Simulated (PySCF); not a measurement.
Geometry relaxation of C$_{3}$H$_{2}$F$_{4}$

The run: geometry relaxation of C$_{3}$H$_{2}$F$_{4}$. Method and program: B3LYP/pcSseg-1 tight geometry optimisation and Hessian, gas phase (PySCF 2.14.0).

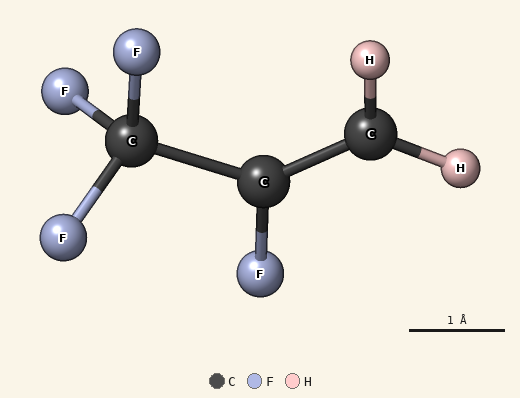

*The input geometry (ball-and-stick view, seen at a tilt).*

Bond lengths as drawn: C–C 1.32 to 1.51 Å, C–F 1.34 Å and C–H 1.07 to 1.08 Å.

Input file
```
{"job": {"xc": "B3LYP", "basis": "pcSseg-1", "grid": 2, "temperatures": [300, 500], "kind": "geom"}, "charge": 0, "multiplicity": 1}
C     -1.422355    -0.126153     0.028841
C     -0.248187     0.433421     0.239834
F     -0.111445     1.614289     0.859193
C      1.088032    -0.148556    -0.173700
F      1.911638    -0.315275     0.867097
F      1.725785     0.628663    -1.057639
F      0.934844    -1.348182    -0.748176
H     -1.499275    -1.073547    -0.470955
H     -2.324790     0.359315     0.354787
```

The first line tells a small driver script what to run in PySCF; the rest is the geometry in Å.

Machine: 1 CPU thread, shared host.

Launched with:
```bash
OMP_NUM_THREADS=1 python <driver script> task.json out
```

Log
```
step   0  E = -14009.3334139 eV  max force = 0.45416
step   1  E = -14009.3476103 eV  max force = 0.24750
step   2  E = -14009.3434311 eV  max force = 0.25693
step   3  E = -14009.3511018 eV  max force = 0.16447
step   4  E = -14009.3526626 eV  max force = 0.01338
step   5  E = -14009.3526892 eV  max force = 0.00383
step   6  E = -14009.3526952 eV  max force = 0.00166
step   7  E = -14009.3526955 eV  max force = 0.00054
step   8  E = -14009.3526955 eV  max force = 0.00054
step   9  E = -14009.3526955 eV  max force = 0.00029
harmonic wavenumbers (cm-1): 64.2 233.4 234.5 364.9 415.2 491.1 569.9 611.3 678.3 755.3 788.1 923.6 954.0 1159.3 1169.8 1199.5 1366.5 1411.0 1750.4 3171.3 3269.2
```

Trajectory as extended XYZ (Å, eV, eV/Å), 10 frames, from step=0 to step=9
```
9
Properties=species:S:1:pos:R:3:forces:R:3 step=0 energy=-14009.33341
C    -1.4224   -0.1262    0.0288    0.0963   0.0824   0.0386
C    -0.2482    0.4334    0.2398    0.1908  -0.1835  -0.1015
F    -0.1114    1.6143    0.8592    0.1181   0.1000   0.0361
C     1.0880   -0.1486   -0.1737   -0.0054  -0.0937  -0.0535
F     1.9116   -0.3153    0.8671    0.0890   0.1268   0.4542
F     1.7258    0.6287   -1.0576    0.0332   0.4359  -0.1803
F     0.9348   -1.3482   -0.7482   -0.2789  -0.3550  -0.1544
H    -1.4993   -1.0735   -0.4710    0.0430  -0.3137  -0.1657
H    -2.3248    0.3593    0.3548   -0.2861   0.2008   0.1266
9
Properties=species:S:1:pos:R:3:forces:R:3 step=1 energy=-14009.34761
C    -1.4293   -0.1403    0.0528    0.0417  -0.0131  -0.0245
C    -0.2461    0.4248    0.2075    0.0454   0.0859  -0.0085
F    -0.0836    1.6407    0.7652   -0.0541  -0.1094  -0.0240
C     1.0916   -0.1553   -0.1857   -0.0281   0.1307   0.0586
F     1.8553   -0.3681    0.9082   -0.0488  -0.0365  -0.2356
F     1.7644    0.6970   -0.9889   -0.0845  -0.2475   0.1165
F     0.9389   -1.3259   -0.8342    0.1119   0.1512   0.0976
H    -1.5078   -1.1221   -0.4030   -0.0001   0.0565   0.0191
H    -2.3291    0.3732    0.3775    0.0165  -0.0177   0.0008
9
Properties=species:S:1:pos:R:3:forces:R:3 step=2 energy=-14009.34343
C    -1.4324   -0.1173    0.0095   -0.0025  -0.0413  -0.0021
C    -0.2417    0.4013    0.2472   -0.0143   0.0720   0.0927
F    -0.0682    1.5583    0.9152   -0.0710  -0.0544  -0.0646
C     1.0922   -0.1618   -0.1747   -0.0499   0.1144   0.0712
F     1.9331   -0.2287    0.8788   -0.0916  -0.0978  -0.2569
F     1.6667    0.6348   -1.1023    0.0213  -0.2162   0.0974
F     0.9518   -1.3955   -0.6970    0.1385   0.1849   0.0417
H    -1.5157   -1.0541   -0.5354   -0.0157   0.0951   0.0699
H    -2.3315    0.3870    0.3579    0.0852  -0.0570  -0.0492
9
Properties=species:S:1:pos:R:3:forces:R:3 step=3 energy=-14009.35110
C    -1.4247   -0.1300    0.0339   -0.0378   0.0003   0.0036
C    -0.2442    0.4248    0.2295   -0.0149  -0.0429  -0.0165
F    -0.0932    1.6129    0.8359    0.0461   0.0726   0.0309
C     1.0884   -0.1513   -0.1775   -0.0180  -0.0804  -0.0323
F     1.8939   -0.3203    0.8827    0.0596   0.0301   0.1645
F     1.7271    0.6544   -1.0403    0.0453   0.1568  -0.0855
F     0.9348   -1.3469   -0.7703   -0.0663  -0.1084  -0.0529
H    -1.4997   -1.0900   -0.4599   -0.0025  -0.0408  -0.0197
H    -2.3282    0.3704    0.3654   -0.0116   0.0127   0.0077
9
Properties=species:S:1:pos:R:3:forces:R:3 step=4 energy=-14009.35266
C    -1.4274   -0.1324    0.0377   -0.0048   0.0033   0.0006
C    -0.2449    0.4227    0.2239    0.0128  -0.0028  -0.0067
F    -0.0870    1.6171    0.8205    0.0002   0.0053   0.0049
C     1.0893   -0.1536   -0.1800   -0.0052   0.0117   0.0046
F     1.8853   -0.3276    0.8908    0.0082  -0.0023   0.0126
F     1.7339    0.6672   -1.0293    0.0009   0.0067  -0.0082
F     0.9388   -1.3445   -0.7850   -0.0071  -0.0134  -0.0048
H    -1.5051   -1.0973   -0.4485   -0.0008  -0.0110  -0.0061
H    -2.3286    0.3725    0.3692   -0.0043   0.0025   0.0031
9
Properties=species:S:1:pos:R:3:forces:R:3 step=5 energy=-14009.35269
C    -1.4272   -0.1320    0.0367   -0.0019  -0.0015  -0.0008
C    -0.2446    0.4225    0.2245   -0.0013   0.0005   0.0010
F    -0.0872    1.6159    0.8236    0.0019   0.0019   0.0012
C     1.0894   -0.1534   -0.1796   -0.0030  -0.0038  -0.0009
F     1.8870   -0.3252    0.8904    0.0023   0.0017   0.0020
F     1.7323    0.6659   -1.0318    0.0017   0.0027  -0.0019
F     0.9379   -1.3459   -0.7822    0.0002  -0.0017  -0.0005
H    -1.5049   -1.0963   -0.4513   -0.0003   0.0003  -0.0002
H    -2.3286    0.3726    0.3690    0.0005  -0.0001   0.0002
9
Properties=species:S:1:pos:R:3:forces:R:3 step=6 energy=-14009.35270
C    -1.4274   -0.1317    0.0359   -0.0003  -0.0006   0.0005
C    -0.2446    0.4220    0.2253   -0.0017   0.0002   0.0006
F    -0.0867    1.6144    0.8264    0.0002  -0.0002  -0.0002
C     1.0894   -0.1536   -0.1794    0.0011  -0.0015  -0.0012
F     1.8886   -0.3225    0.8899    0.0000   0.0003   0.0003
F     1.7306    0.6648   -1.0339   -0.0001   0.0004  -0.0007
F     0.9383   -1.3473   -0.7797    0.0000   0.0004   0.0003
H    -1.5052   -1.0951   -0.4538   -0.0001   0.0013   0.0008
H    -2.3287    0.3728    0.3686    0.0009  -0.0004  -0.0004
9
Properties=species:S:1:pos:R:3:forces:R:3 step=7 energy=-14009.35270
C    -1.4274   -0.1316    0.0358    0.0001   0.0000   0.0002
C    -0.2446    0.4219    0.2255    0.0000  -0.0001   0.0000
F    -0.0866    1.6141    0.8269    0.0001   0.0001  -0.0001
C     1.0894   -0.1536   -0.1794   -0.0005   0.0000   0.0000
F     1.8889   -0.3220    0.8899    0.0002   0.0002  -0.0004
F     1.7302    0.6646   -1.0344    0.0000  -0.0001  -0.0002
F     0.9384   -1.3476   -0.7792    0.0001   0.0000   0.0000
H    -1.5054   -1.0948   -0.4543    0.0000   0.0000   0.0003
H    -2.3287    0.3729    0.3684    0.0001   0.0000   0.0002
9
Properties=species:S:1:pos:R:3:forces:R:3 step=8 energy=-14009.35270
C    -1.4274   -0.1316    0.0358    0.0001   0.0000   0.0002
C    -0.2446    0.4219    0.2255    0.0000  -0.0001   0.0000
F    -0.0866    1.6141    0.8269    0.0001   0.0001  -0.0001
C     1.0894   -0.1536   -0.1794   -0.0005   0.0000   0.0000
F     1.8889   -0.3220    0.8899    0.0002   0.0002  -0.0004
F     1.7302    0.6646   -1.0344    0.0000  -0.0001  -0.0002
F     0.9384   -1.3476   -0.7792    0.0001   0.0000   0.0000
H    -1.5054   -1.0948   -0.4543    0.0000   0.0000   0.0003
H    -2.3287    0.3729    0.3684    0.0001   0.0000   0.0002
9
Properties=species:S:1:pos:R:3:forces:R:3 step=9 energy=-14009.35270
C    -1.4274   -0.1316    0.0358    0.0000   0.0000   0.0002
C    -0.2446    0.4219    0.2255    0.0000   0.0000   0.0000
F    -0.0866    1.6141    0.8269    0.0001   0.0001  -0.0001
C     1.0894   -0.1536   -0.1794    0.0000   0.0000  -0.0001
F     1.8889   -0.3220    0.8899    0.0001   0.0001  -0.0002
F     1.7302    0.6647   -1.0344   -0.0001  -0.0001  -0.0003
F     0.9384   -1.3475   -0.7793   -0.0001  -0.0001   0.0000
H    -1.5054   -1.0949   -0.4542    0.0000  -0.0001   0.0003
H    -2.3287    0.3730    0.3684    0.0000   0.0000   0.0003
```

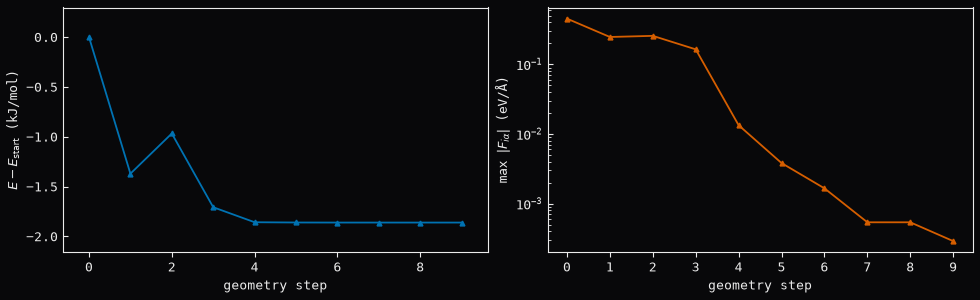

*Progress of the relaxation, step by step (steps are counted from 0).*

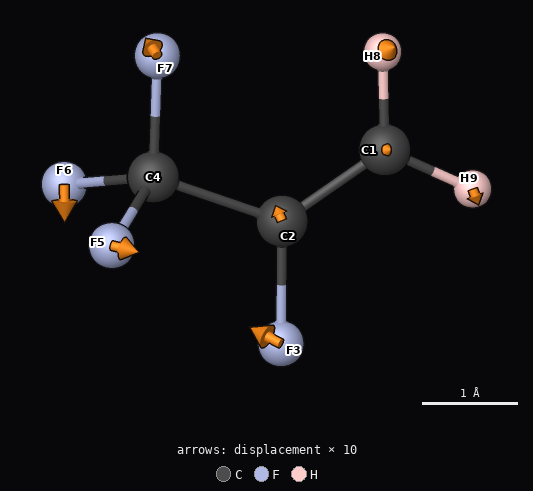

*The starting structure with the displacements as orange arrows, magnified 10 times (ball-and-stick view, seen at a tilt). The two geometries are laid on each other by the best rigid fit.*

The largest moves after the best rigid fit, 0.042 Å, are those of F3 and F6. Largest moves by element: F 0.042 Å, H 0.028 Å, C 0.019 Å. Distances before and after: C1–H9 1.075 → 1.085 Å, C1–H8 1.074 → 1.084 Å, C4–F5 1.338 → 1.346 Å, C2–C4 1.515 → 1.508 Å. Over 9 geometry steps the energy falls by 1.86 kJ/mol. Largest force component: 0.45 eV/Å at the start, 0.00029 eV/Å at the end. (Atoms are counted from 1 in the order of the input.)

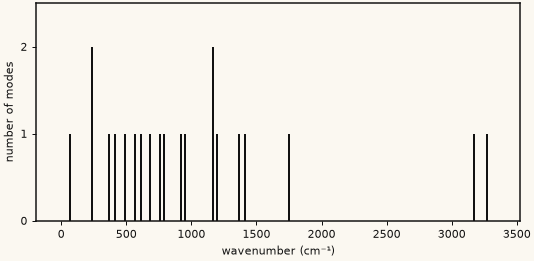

*Harmonic vibrational wavenumbers from the force constants; neighbouring modes closer than 15 cm⁻¹ are counted in one stick.*

21 modes from 64 to 3269 cm⁻¹, none imaginary.

Key numbers

```csv
quantity,value
outcome,converged
"wavenumbers, lowest and highest",64 and 3269 cm⁻¹
wall time,13 min
peak memory,0.7 GiB
```

Hardware: one thread of AMD EPYC 7R43. The machine was shared with other jobs.
